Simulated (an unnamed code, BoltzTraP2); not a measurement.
Consider LaAs (invented, zincblende type), space group F-43m.

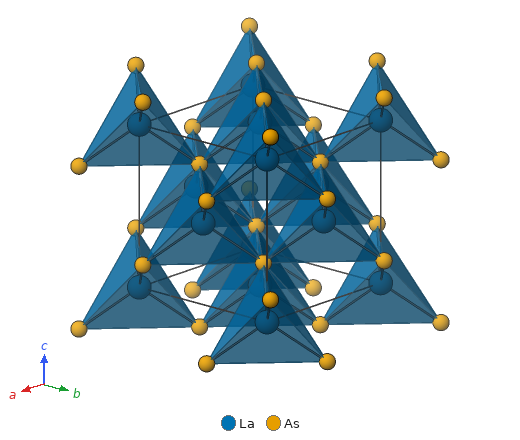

The structure (lanthanum blue, arsenic orange). Some periodic images of atoms are drawn too.

It takes space group F-43m (No. 216, cubic). The conventional cell has a = 6.809 Å, b = 6.809 Å, c = 6.809 Å, α = 90.00°, β = 90.00°, γ = 90.00°. La has 4 As at 2.95 Å nearest. Nearest to As lie 4 La at 2.95 Å. Farther neighbours are not listed.

```yaml
crystal:
  lattice:
    - [0.00000, 3.40443, 3.40443]
    - [3.40443, 0.00000, 3.40443]
    - [3.40443, 3.40443, 0.00000]
  atoms:
    - { symbol: La, position: [0.00000, 0.00000, 0.00000] }
    - { symbol: As, position: [0.75000, 0.75000, 0.75000] }
```

Method: DFT PBE, scalar-relativistic, plane waves, PAW (unnamed code). Run with cutoff 420 eV, 8×8×8 k-mesh, fixed occupations. The continuum model cannot tell whether a carrier traps itself on a few atoms, as holes do in many halides and oxides. Semilocal functionals usually give gaps that are too small, and light masses that are too light along with them. Spin–orbit coupling is left out, which can shift and split bands of the heavier elements.

**Question.** Give the ε₀ (ions relaxed, fixed cell) at this level of theory.

Cubic symmetry reduces a second-rank tensor to one number. Polar modes add to the electronic screening, so the static value lies above ε∞ (8.17 on average), here by 4.95. The ε₀ (ions relaxed, fixed cell) is isotropic, 13.12.

ε₀ (ions relaxed, fixed cell):

```
13.12  0.00  0.00
 0.00 13.12  0.00
 0.00  0.00 13.12
```

Measured cost of this study's runs, whether or not they are used above (LaAs, 2 atoms), all on 2 threads of Intel Xeon Platinum 8488C (Sapphire Rapids), shared host:

| program | run | level | k-mesh | cutoff | dense mesh | runs | wall time |
| --- | --- | --- | --- | --- | --- | --- | --- |
| unnamed code | SCF | PBE | 4×4×4 to 8×8×8 | 420 eV | – | 4 | 1.1 to 14 s each |
| unnamed code | cell relaxation | PBE | 6×6×6 to 8×8×8 | 420 eV | – | 3 | 5 to 24 s each |
| unnamed code | SCF, dense-mesh levels and bands, from a saved state | PBE | 8×8×8 | 420 eV | 16×16×16 | 1 | 8.1 s |
| unnamed code | SCF and states at listed k-points, from a saved state | PBE | 8×8×8 | 420 eV | – | 3 | 3.1 to 13 s each |
| BoltzTraP2 | BoltzTraP2 interpolation and integration | PBE | – | – | 16×16×16 | 1 | 8 s |
| unnamed code | SCF and states at listed k-points | PBE | 6×6×6 | 420 eV | – | 4 | 3 to 4.6 s each |
| unnamed code | SCF (altered settings) | PBE | 6×6×6 | 420 eV | – | 1 | 1.2 s |
| unnamed code | relaxation of atoms and states at listed k-points | PBE | 6×6×6 | 420 eV | – | 2 | 11 to 13 s each |
| unnamed code | DFPT phonons | PBE | 8×8×8 | 420 eV | – | 1 | 64 s |
| unnamed code | SCF | PBE, spin-orbit | 8×8×8 | 420 eV | – | 1 | 13 s |
| unnamed code | SCF, dense-mesh levels and bands, from a saved state | PBE, spin-orbit | 8×8×8 | 420 eV | 14×14×14 | 1 | 42 s |
| unnamed code | SCF and states at listed k-points, from a saved state | PBE, spin-orbit | 8×8×8 | 420 eV | – | 3 | 22 to 64 s each |
| BoltzTraP2 | BoltzTraP2 interpolation and integration | PBE, spin-orbit | – | – | 14×14×14 | 1 | 10 s |
| unnamed code | SCF | RPBE | 8×8×8 | 420 eV | – | 1 | 3.6 s |
| unnamed code | SCF, dense-mesh levels and bands, from a saved state | RPBE | 8×8×8 | 420 eV | 16×16×16 | 1 | 9.4 s |
| unnamed code | SCF and states at listed k-points, from a saved state | RPBE | 8×8×8 | 420 eV | – | 3 | 4 to 11 s each |
| BoltzTraP2 | BoltzTraP2 interpolation and integration | RPBE | – | – | 16×16×16 | 1 | 8.3 s |

[Launcher and loader lines and one remark on files are left out of these logs.]

[Logs are printed without paths, hosts, clocks, repeated set-up lines and the standing remarks that a program may print on its own settings, such as how far it seeks lower states.]

[Hosts, paths, dates, database ids (printed as entryN), source tags and the programs' standing remarks are cut or masked in the printed files.]
